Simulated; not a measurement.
C₈H₄Ti (SMILES C#[C][Ti]([C]#C)([C]#C)[C]#C)

Input file:

```
crystal:
  periodic: [false, false, false]
  atoms:
    - {symbol: C, position_ang: [3.009290, 0.442370, -1.076880]}
    - {symbol: C, position_ang: [1.875160, 0.274476, -0.670515]}
    - {symbol: Ti, position_ang: [0.002159, -0.002673, 0.000893]}
    - {symbol: C, position_ang: [-1.058055, -1.017460, -1.370939]}
    - {symbol: C, position_ang: [-1.700967, -1.631923, -2.200802]}
    - {symbol: C, position_ang: [-0.861935, 1.780831, 0.329788]}
    - {symbol: C, position_ang: [-1.385255, 2.860661, 0.528965]}
    - {symbol: C, position_ang: [0.053013, -1.048426, 1.715416]}
    - {symbol: C, position_ang: [0.082825, -1.681797, 2.753455]}
    - {symbol: H, position_ang: [4.004409, 0.589712, -1.433451]}
    - {symbol: H, position_ang: [-2.264992, -2.171084, -2.929020]}
    - {symbol: H, position_ang: [-1.844426, 3.808151, 0.703721]}
    - {symbol: H, position_ang: [0.109075, -2.237536, 3.664269]}
basis:
  gaussian: {orbitals: def2-TZVPP}
hamiltonian: {xc: pbe0, dispersion: d4}
output: {orbitals: {seedname: orbitals}}
```

Command:

```sh
dft run in.yaml --threads 2 --pin off --events-out ev --progress --plain --max-ram 22528MiB --backend cuda --devices 0, --max-vram 18GiB
```

Geometry: PBE0-D4/def2-TZVP.

Computed with an electronic-structure code, RKS PBE0-D4/def2-TZVPP.

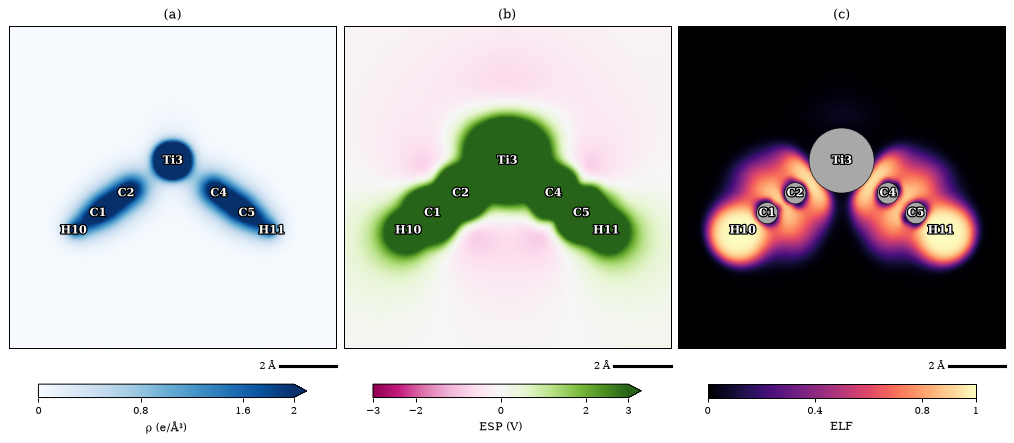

Figure 1. (a) electron density; (b) electrostatic potential; (c) ELF on the plane of atoms C2, Ti3 and C4. Grey discs cover the atomic cores in the ELF map.

> What do the fields say about this system?

- The section cuts through C, Ti and H sites.
- C–C (1.22 Å): the density is about 2.8 e/Å³ at the midpoint; the ELF peaks at about 0.85 between the atoms; a multiple bond.
- C–Ti (2.01 Å): ρ at the midpoint is about 0.79 e/Å³; the ELF peaks at about 0.95 in the valence shell of C, 0.6 Å from its nucleus, and is about 0.45 at the midpoint.
- C–H (1.07 Å): ρ is about 2.2 e/Å³ halfway; the ELF climbs to about 1 towards the hydrogen, as it does in any bond to H: an ordinary covalent bond to hydrogen.
- In this plane, outside the dense part of the molecule, the potential is most negative (−0.9 V) near C2 and C4.

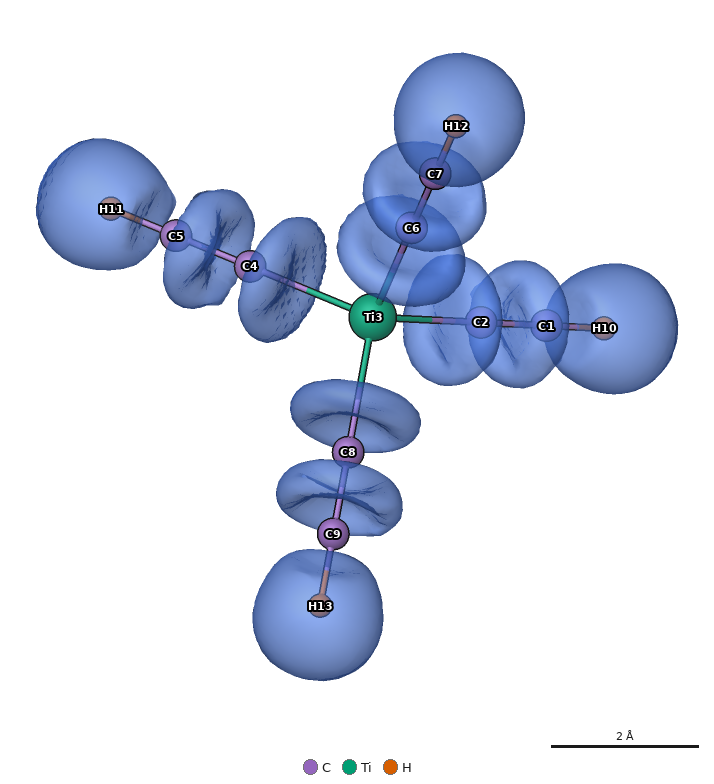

Figure 2. Isosurface of the electron localisation function at 0.8 (blue), seen at an oblique angle. Only the valence region is drawn (cores and ρ < 0.01 e/Å³ removed).

> Where are the electrons localised?

At this value the surface marks out four regions between bonded C–C atoms (shared pairs), four regions around hydrogen nuclei and four lobes of the valence shell of C pointing towards Ti (polar bonds).

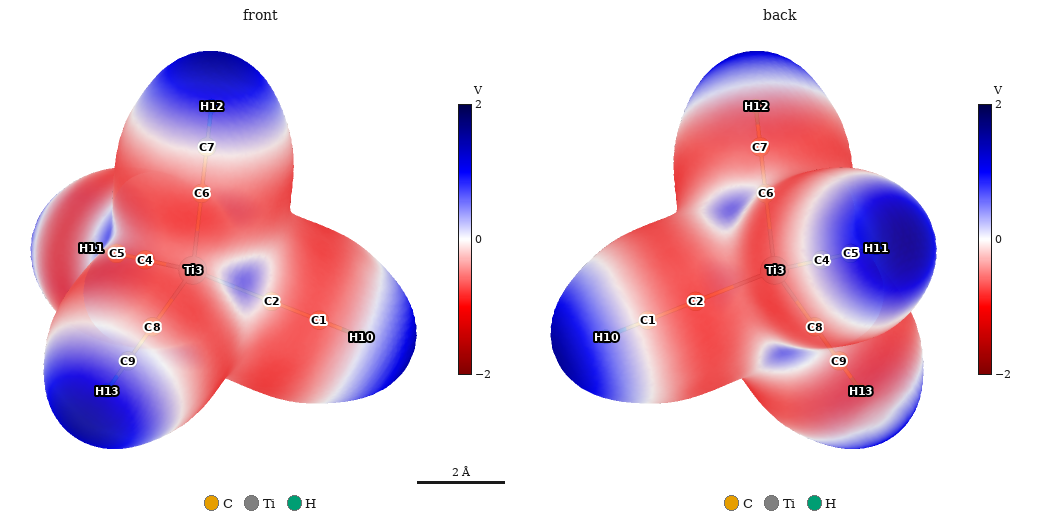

Figure 3. The electrostatic potential painted on the density surface at 0.001 e/bohr³, seen from the front and from behind; red is negative and blue positive.

> Which sites attract a positive test charge, and which a negative one?

A positive charge is drawn to the negative regions and a negative charge to the positive ones. The most negative region (about −0.8 V) lies over the C atoms, the most positive (about +1.5 V) over H10, H11, H12 and H13.

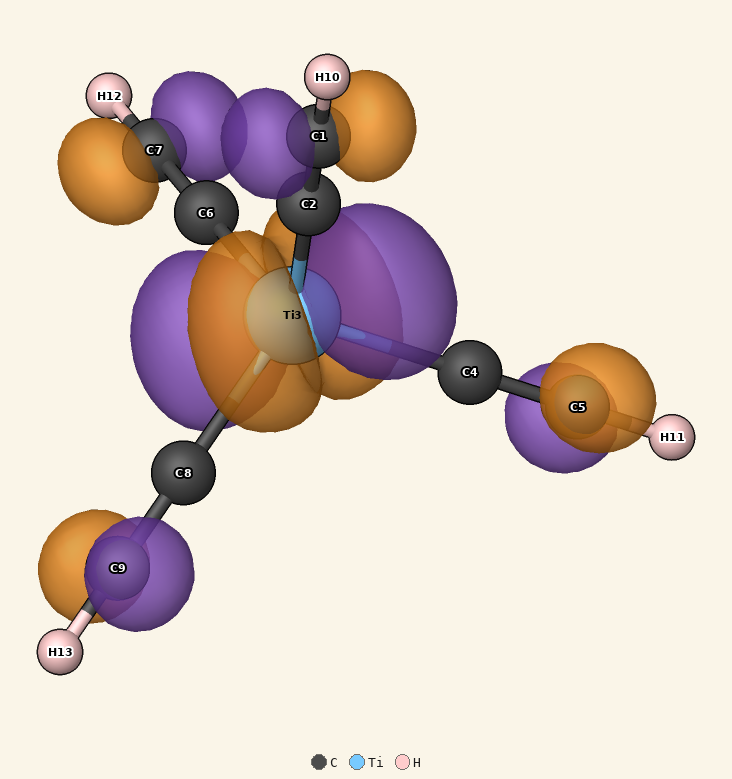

Figure 4. The LUMO at ±0.1 Å⁻³ᐟ² (orange and purple are the two phases), seen at an oblique angle.

> Where does this orbital lie, and at what energy?

By Hirshfeld shares it lies mainly on Ti3 (about 65 %). It is one of a degenerate set, so its orientation is arbitrary. Its energy is −3.30 eV.

Run time: the PBE0-D4/def2-TZVPP single point behind this (13 atoms in its input) took 5 s of wall time on one NVIDIA H100 GPU, with 2 threads of AMD EPYC 7R13. The host and GPU were shared, so the time is rough. The program was a development build.
